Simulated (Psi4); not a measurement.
# Single-point calculation, with input and output: CH2N2 (part 1 of 2)

System: CH2N2, multiplicity 3.
Method: CCSD/def2-TZVP, UHF (Psi4 1.11).

The geometry is that of the parent species in another charge or spin state. The geometry comes from this level: PBE0-D4/def2-TZVP.

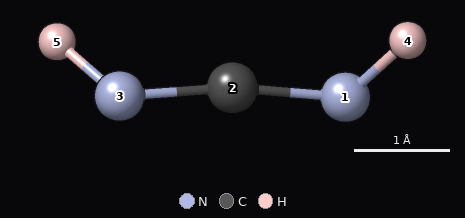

**Figure 1.** The input geometry (ball-and-stick view, seen on its broad side; atoms are numbered from 1 in the order of the input).

## Input (calc.py)
```python
import psi4

psi4.set_memory('2200 MB')
psi4.set_num_threads(1)
psi4.core.set_output_file('ch2n2.out', False)

geom = psi4.geometry("""
0 3
N     -2.31115395    -0.37246502    -0.06612152
C     -0.01528788    -0.26384356    -0.14297668
N      2.26260688    -0.46464586    -0.38733716
H     -3.34092240     1.17644900    -0.49537281
H      3.40477625    -0.07547566     1.09180817
units bohr
symmetry c1
""")

psi4.set_options({
    'basis': 'def2-TZVP',
    'reference': 'uhf',
    'puream': True,
    'e_convergence': 1e-09,
    'd_convergence': 1e-08,
    'scf_type': 'pk',
    'num_frozen_docc': 3,
    'maxiter': 100,
})

result, w = psi4.energy('ccsd', return_wfn=True)
print(f'ccsd energy: {result:.10f} Eh')
```

Launched with:
```bash
python calc.py
```

## Log
```
=> Loading Basis Set <=

    Name: DEF2-TZVP
    Role: ORBITAL
    Keyword: BASIS

         ---------------------------------------------------------
                                   SCF
                              UHF Reference
                        1 Threads,   2098 MiB Core
         ---------------------------------------------------------

  ==> Geometry <==

    Molecular point group: c1
    Full point group: C1

    Geometry (in Bohr), charge = 0, multiplicity = 3:

       Center              X                  Y                   Z               Mass
    ------------   -----------------  -----------------  -----------------  -----------------
         N           -2.292142167970    -0.044571867816     0.111510886758    14.003074004430
         C            0.003723902030     0.064049592184     0.034655726758    12.000000000000
         N            2.281618662030    -0.136752707816    -0.209704753242    14.003074004430
         H           -3.321910617970     1.504342152184    -0.317740403242     1.007825032230
         H            3.423788032030     0.252417492184     1.269440576758     1.007825032230

  Running in c1 symmetry.

  Rotational constants: A =     12.61446  B =      0.34954  C =      0.34951 [cm^-1]
  Rotational constants: A = 378171.89563  B =  10479.00447  C =  10478.14792 [MHz]
  Nuclear repulsion =   60.379960346699470

  Charge       = 0
  Multiplicity = 3
  Electrons    = 22
  Nalpha       = 12
  Nbeta        = 10

  ==> Algorithm <==

  SCF Algorithm Type is PK.
  DIIS enabled.
  MOM disabled.
  Fractional occupation disabled.
  Guess Type is SAD.
  Energy threshold   = 1.00e-09
  Density threshold  = 1.00e-08
  Integral threshold = 1.00e-12

  ==> Primary Basis <==

  Basis Set: DEF2-TZVP
    Blend: DEF2-TZVP
    Number of shells: 41
    Number of basis functions: 105
    Number of Cartesian functions: 120
    Spherical Harmonics?: true
    Max angular momentum: 3

  ==> Integral Setup <==

  Using in-core PK algorithm.
   Calculation information:
      Number of atoms:                   5
      Number of AO shells:              41
      Number of primitives:             72
      Number of atomic orbitals:       120
      Number of basis functions:       105

      Integral cutoff                 1.00e-12
      Number of threads:                 1

  Performing in-core PK
  Using 30974790 doubles for integral storage.
  We computed 356707 shell quartets total.
  Whereas there are 371091 unique shell quartets.

  ==> DiskJK: Disk-Based J/K Matrices <==

    J tasked:                  Yes
    K tasked:                  Yes
    wK tasked:                  No
    Memory [MiB]:             1573
    Schwarz Cutoff:          1E-12

  Minimum eigenvalue in the overlap matrix is 1.5034196419E-04.
  Reciprocal condition number of the overlap matrix is 2.4006487247E-05.
    Using symmetric orthogonalization.

  ==> Pre-Iterations <==

  SCF Guess: Superposition of Atomic Densities via on-the-fly atomic UHF (no occupation information).

   -------------------------
    Irrep   Nso     Nmo
   -------------------------
     A        105     105
   -------------------------
    Total     105     105
   -------------------------

  ==> Iterations <==

                        Total Energy        Delta E     RMS |[F,P]|

   @UHF iter SAD:  -147.12778466388664   -1.47128e+02   0.00000e+00
   @UHF iter   1:  -147.68124819504817   -5.53464e-01   3.40795e-03 DIIS/ADIIS
   @UHF iter   2:  -147.74519228236264   -6.39441e-02   1.37435e-03 DIIS/ADIIS
   @UHF iter   3:  -147.75575025171997   -1.05580e-02   4.06131e-04 DIIS/ADIIS
   @UHF iter   4:  -147.75847650844219   -2.72626e-03   1.55568e-04 DIIS/ADIIS
   @UHF iter   5:  -147.75895439239554   -4.77884e-04   8.54214e-05 DIIS
   @UHF iter   6:  -147.75915189226347   -1.97500e-04   4.06174e-05 DIIS
   @UHF iter   7:  -147.75921194990434   -6.00576e-05   1.84075e-05 DIIS
   @UHF iter   8:  -147.75922591278513   -1.39629e-05   7.50209e-06 DIIS
   @UHF iter   9:  -147.75922822568816   -2.31290e-06   3.65329e-06 DIIS
   @UHF iter  10:  -147.75922875366126   -5.27973e-07   2.04002e-06 DIIS
   @UHF iter  11:  -147.75922887587402   -1.22213e-07   1.07184e-06 DIIS
   @UHF iter  12:  -147.75922892366185   -4.77878e-08   5.41243e-07 DIIS
   @UHF iter  13:  -147.75922894063325   -1.69714e-08   3.62808e-07 DIIS
   @UHF iter  14:  -147.75922894986007   -9.22682e-09   2.97004e-07 DIIS
   @UHF iter  15:  -147.75922895717596   -7.31589e-09   2.63075e-07 DIIS
   @UHF iter  16:  -147.75922896776308   -1.05871e-08   2.15557e-07 DIIS
   @UHF iter  17:  -147.75922897993956   -1.21765e-08   1.47980e-07 DIIS
   @UHF iter  18:  -147.75922898467769   -4.73813e-09   1.08291e-07 DIIS
   @UHF iter  19:  -147.75922898672820   -2.05051e-09   8.49223e-08 DIIS
   @UHF iter  20:  -147.75922898793027   -1.20207e-09   6.70795e-08 DIIS
   @UHF iter  21:  -147.75922898845758   -5.27308e-10   6.04525e-08 DIIS
   @UHF iter  22:  -147.75922898874529   -2.87713e-10   6.00755e-08 DIIS
   @UHF iter  23:  -147.75922898880924   -6.39488e-11   5.98723e-08 DIIS
   @UHF iter  24:  -147.75922898894561   -1.36367e-10   5.99907e-08 DIIS
   @UHF iter  25:  -147.75922898807082    8.74792e-10   5.95192e-08 DIIS
   @UHF iter  26:  -147.75922898053540    7.53542e-09   5.48361e-08 DIIS
   @UHF iter  27:  -147.75922896273221    1.78032e-08   4.21102e-08 DIIS
   @UHF iter  28:  -147.75922895121957    1.15126e-08   2.94006e-08 DIIS
   @UHF iter  29:  -147.75922894712829    4.09128e-09   1.58528e-08 DIIS
   @UHF iter  30:  -147.75922894607385    1.05445e-09   9.52152e-09 DIIS
   @UHF iter  31:  -147.75922894604159    3.22586e-11   5.86156e-09 DIIS
  Energy and wave function converged.

  ==> Post-Iterations <==

   @Spin Contamination Metric:   2.198663870E-02
   @S^2 Expected:                2.000000000E+00
   @S^2 Observed:                2.021986639E+00
   @S   Expected:                1.000000000E+00
   @S   Observed:                1.000000000E+00

    Orbital Energies [Eh]
    ---------------------

    Alpha Occupied:

       1A    -15.612043     2A    -15.611849     3A    -11.261547
       4A     -1.310229     5A     -1.234992     6A     -0.830159
       7A     -0.754907     8A     -0.683242     9A     -0.590900
      10A     -0.562702    11A     -0.469961    12A     -0.200989

    Alpha Virtual:

      13A      0.125859    14A      0.150186    15A      0.205477
      16A      0.245097    17A      0.292017    18A      0.331407
      19A      0.379688    20A      0.445024    21A      0.445784
      22A      0.522435    23A      0.550122    24A      0.550373
      25A      0.588204    26A      0.621806    27A      0.646654
      28A      0.684757    29A      0.714652    30A      0.782146
      31A      0.836934    32A      0.888885    33A      1.110216
      34A      1.127500    35A      1.158722    36A      1.227589
      37A      1.384628    38A      1.398960    39A      1.489099
      40A      1.505674    41A      1.593672    42A      1.626094
      43A      1.681601    44A      1.697575    45A      1.724571
      46A      1.728023    47A      1.914184    48A      1.918684
      49A      2.005274    50A      2.143837    51A      2.202535
      52A      2.253624    53A      2.305699    54A      2.325338
      55A      2.377553    56A      2.387196    57A      2.601052
      58A      2.652638    59A      2.792390    60A      2.812337
      61A      2.921801    62A      2.938173    63A      3.021518
      64A      3.042505    65A      3.065129    66A      3.225757
      67A      3.239172    68A      3.248305    69A      3.307590
      70A      3.320494    71A      3.441135    72A      3.592357
      73A      3.675959    74A      3.736458    75A      3.829361
      76A      3.865296    77A      4.304416    78A      4.333948
      79A      4.453361    80A      4.490278    81A      4.636187
      82A      4.713152    83A      4.836719    84A      4.860426
      85A      4.989885    86A      5.019394    87A      5.044099
      88A      5.136763    89A      5.197477    90A      5.216981
      91A      5.278125    92A      5.389327    93A      5.396436
      94A      5.565433    95A      5.891298    96A      5.936028
      97A      5.957433    98A      6.019832    99A      6.179208
     100A      6.223369   101A      6.513313   102A      6.874650
     103A     24.567962   104A     33.210080   105A     33.580023

    Beta Occupied:

       1A    -15.586033     2A    -15.585958     3A    -11.248372
       4A     -1.235228     5A     -1.151014     6A     -0.777548
       7A     -0.723832     8A     -0.555656     9A     -0.452500
      10A     -0.407799

    Beta Virtual:

      11A     -0.001739    12A      0.134557    13A      0.161154
      14A      0.226083    15A      0.228267    16A      0.297948
      17A      0.303364    18A      0.358001    19A      0.387550
      20A      0.461085    21A      0.479407    22A      0.565503
      23A      0.580476    24A      0.614005    25A      0.615947
      26A      0.646513    27A      0.673308    28A      0.712030
      29A      0.753261    30A      0.803411    31A      0.855561
      32A      0.915347    33A      1.136390    34A      1.198936
      35A      1.206819    36A      1.263194    37A      1.402720
      38A      1.446168    39A      1.526916    40A      1.529407
      41A      1.625566    42A      1.670642    43A      1.700515
      44A      1.734601    45A      1.752063    46A      1.758820
      47A      1.934283    48A      1.965610    49A      2.024296
      50A      2.161850    51A      2.219772    52A      2.286667
      53A      2.327137    54A      2.351335    55A      2.407775
      56A      2.414749    57A      2.642793    58A      2.672620
      59A      2.831470    60A      2.849445    61A      2.942647
      62A      2.958491    63A      3.060328    64A      3.069013
      65A      3.081540    66A      3.252252    67A      3.275275
      68A      3.280511    69A      3.325067    70A      3.353478
      71A      3.455844    72A      3.608611    73A      3.701949
      74A      3.763561    75A      3.847373    76A      3.893888
      77A      4.323378    78A      4.371391    79A      4.484169
      80A      4.529180    81A      4.664748    82A      4.743165
      83A      4.861482    84A      4.916871    85A      5.048771
      86A      5.075364    87A      5.093608    88A      5.168296
      89A      5.226584    90A      5.268705    91A      5.297730
      92A      5.419390    93A      5.444510    94A      5.589945
      95A      5.910465    96A      5.959673    97A      5.988191
      98A      6.033001    99A      6.213515   100A      6.234560
     101A      6.527024   102A      6.892702   103A     24.576162
     104A     33.227759   105A     33.597274

    Final Occupation by Irrep:
              A
    DOCC [    10 ]
    SOCC [     2 ]
    NA   [    12 ]
    NB   [    10 ]

  @UHF Final Energy:  -147.75922894604159

   => Energetics <=

    Nuclear Repulsion Energy =             60.3799603466994697
    One-Electron Energy =                -319.4309180945738831
    Two-Electron Energy =                 111.2917288018328179
    Total Energy =                       -147.7592289460415884

  UHF NO Occupations:
  HONO-2 :   10  A 1.9922287
  HONO-1 :   11  A 1.0000000
  HONO-0 :   12  A 1.0000000
  LUNO+0 :   13  A 0.0077713
  LUNO+1 :   14  A 0.0011561
  LUNO+2 :   15  A 0.0010370
  LUNO+3 :   16  A 0.0004130

Computation Completed

Properties will be evaluated at   0.000000,   0.000000,   0.000000 [a0]

Properties computed using the SCF density matrix

 Multipole Moments:

 ------------------------------------------------------------------------------------
     Multipole            Electronic (a.u.)      Nuclear  (a.u.)        Total (a.u.)
 ------------------------------------------------------------------------------------

 L = 1.  Multiply by 2.5417464519 to convert [e a0] to [Debye]
 Dipole X            :         -0.0327235            0.0505563            0.0178328
 Dipole Y            :         -0.5010351            0.8717852            0.3707501
 Dipole Z            :         -0.2730834            0.4722775            0.1991941
 Magnitude           :                                                    0.4212504

 ------------------------------------------------------------------------------------

	total time  =          4 seconds =       0.07 minutes
 MINTS: Wrapper to libmints.

   Calculation information:
      Number of threads:                 1
      Number of atoms:                   5
      Number of AO shells:              41
      Number of SO shells:              41
      Number of primitives:             72
      Number of atomic orbitals:       120
      Number of basis functions:       105

      Number of irreps:                  1
      Integral cutoff                 1.00e-12
      Number of functions per irrep: [ 105 ]

 OEINTS: Overlap, kinetic, potential, dipole, and quadrupole integrals
         stored in file 35.
```

Timing: the Psi4 run behind this (5 atoms in its input) took 2 min (wall time) on one thread of Intel Xeon 6975P-C (Granite Rapids). The host was shared with other jobs, which can slow a run.
